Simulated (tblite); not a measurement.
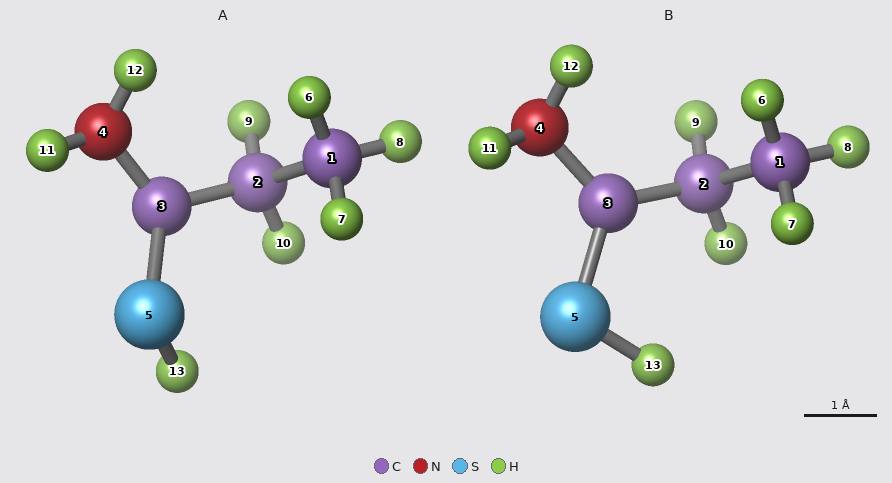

Two geometries of C3H8NS (multiplicity 2), drawn at one scale. One is the start of a relaxation, the other its converged end. A ball-and-stick model, seen face on.

All numbers below come from GFN2-xTB geometry optimisation, gas phase in tblite 0.8.0. 

Which of the two is the end point?

Answer. Structure A is the relaxed one. The largest move after the best rigid fit is that of H13, 0.49 Å. By element the largest moves are H 0.49 Å, S 0.43 Å, N 0.15 Å, C 0.12 Å. Some distances before and after: C3–N4 1.445 → 1.380 Å, C3–S5 1.719 → 1.769 Å, C2–C3 1.515 → 1.493 Å, N4–H12 1.031 → 1.013 Å. Among the angles between lasting bonds that change: H11–N4–H12 107.3° → 113.1°, C3–N4–H12 112.5° → 117.4°, C3–N4–H11 110.7° → 114.9°. Over 78 geometry steps the energy falls by 22.9 kJ/mol.

The GFN2-xTB geometry optimisation behind this (13 atoms in its input) needed 0.35 s of wall time on one thread of Arm Neoverse V1, with a peak memory of 0.18 GiB. The host was shared, so the time is rough.
